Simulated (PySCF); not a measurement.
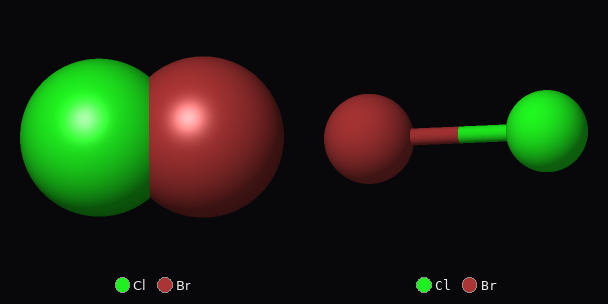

Both panels show the same species.

The computed structure is the end point of a PBE0-D3(BJ)/def2-SVP optimisation. No frequency run is at hand to confirm it as a minimum.

> What is the molecular formula?

BrCl, 2 atoms: 1 bromine and 1 chlorine.

> What is the point group of this geometry?

C∞v.

Run time: the PBE0-D3(BJ)/def2-SVP geometry optimisation behind this (2 atoms in its input) took 1.4 s on one thread (processor not recorded).
